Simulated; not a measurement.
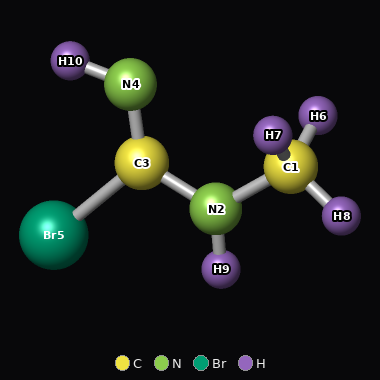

The system is C2H5BrN2, SMILES CNC(=N)Br; the picture shows the reference structure. 
- Coordinates scanned: (1) dihedral N2–C3–N4–H10; (2) dihedral C1–N2–C3–N4.
- Nothing is relaxed (all other coordinates rigid).
- The grid has 10 × 10 points.
- Energies are in kcal/mol, from the relaxed molecule at the same level.
- Energies and slopes of some neighbouring points disagree (a jump in structure or state, or too coarse a mesh). The dihedral twists a double bond; near 90° a spin-restricted reference is unreliable.
- Method: RKS CAM-B3LYP-D4/def2-SVP.

Its coordinates:

| atom | x (Å) | y (Å) | z (Å) |
| --- | --- | --- | --- |
| C | -0.7620 | -1.0961 | 0.3920 |
| N | -0.2327 | 0.2310 | 0.6023 |
| C | 0.6010 | 0.7828 | -0.3082 |
| N | 1.0216 | 0.2038 | -1.3393 |
| Br | 1.0866 | 2.6042 | 0.1995 |
| H | -1.4209 | -1.1414 | -0.4910 |
| H | 0.0565 | -1.8118 | 0.2284 |
| H | -1.3301 | -1.3982 | 1.2811 |
| H | -0.6011 | 0.8175 | 1.3357 |
| H | 1.6643 | 0.7572 | -1.8977 |

Range: dihedral N2–C3–N4–H10 from −180 to 144°; dihedral C1–N2–C3–N4 from −180 to 144°.

> Predict the map.

The lowest grid point is at dihedral N2–C3–N4–H10 = −180°, dihedral C1–N2–C3–N4 = 0°, 0.09 kcal/mol from the relaxed molecule at the same level. Some other grid points that lie below all their computed neighbours, which need not make them true minima: dihedral N2–C3–N4–H10 = −180°, dihedral C1–N2–C3–N4 = −180° (6.5 kcal/mol higher); dihedral N2–C3–N4–H10 = 0°, dihedral C1–N2–C3–N4 = 0° (7.0 kcal/mol higher); dihedral N2–C3–N4–H10 = 0°, dihedral C1–N2–C3–N4 = −180° (13.4 kcal/mol higher). The highest grid point, dihedral N2–C3–N4–H10 = −72°, dihedral C1–N2–C3–N4 = 72°, lies 53.5 kcal/mol above the lowest.

```
dihedral C1–N2–C3–N4 ↓, dihedral N2–C3–N4–H10 →  −180  −144  −108   −72   −36     0    36    72   108   144
                                            144   7.8  18.7  34.7  33.8  19.8  14.6  23.6  35.6  28.8  12.5
                                            108  13.6  26.6  49.2  47.6  27.5  19.7  30.8  49.3  42.7  21.1
                                             72  16.3  24.7  47.4  53.6  33.5  22.3  30.8  51.9  52.7  29.0
                                             36   7.3  11.9  28.9  36.3  23.6  13.9  19.3  35.1  37.0  19.3
                                              0   0.1   6.0  20.2  24.3  13.7   7.1  12.2  23.5  22.1   7.9
                                            −36   4.7  14.8  30.7  30.6  16.8  11.5  19.7  31.0  25.3   9.7
                                            −72  14.1  27.1  49.0  47.0  27.1  19.5  30.7  49.0  42.2  21.1
                                           −108  15.4  24.5  47.7  52.7  31.7  20.4  29.4  50.9  51.6  27.8
                                           −144   9.8  14.8  32.5  40.0  26.1  15.6  21.0  36.7  39.0  21.7
                                           −180   6.6  12.7  26.6  30.4  20.0  13.5  19.0  29.7  27.2  13.6
```

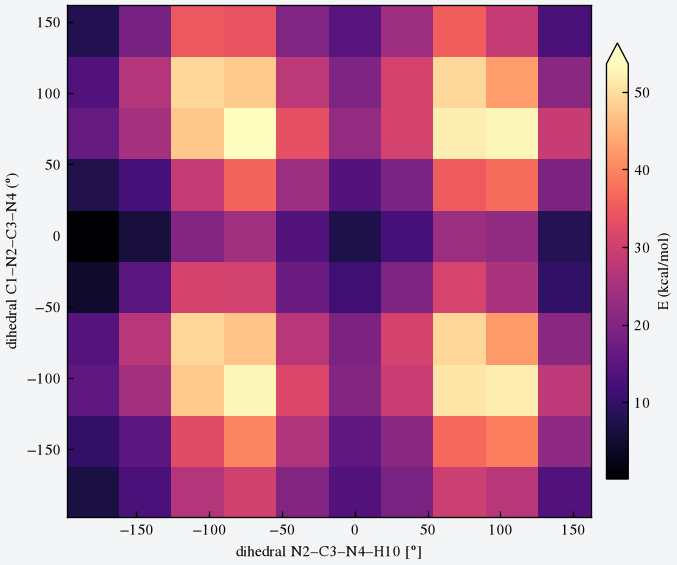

The picture shows one coloured cell a grid point, one colour for all values above the top of the scale.

Each point was launched as `dft run input.yaml --threads 1 --pin off --max-ram 2560MiB --backend cpu --events-out ev --progress --plain --runs-dir out`. The whole map (100 points run) took 14 min on 1 thread of Arm Neoverse V1, with other jobs on the host.
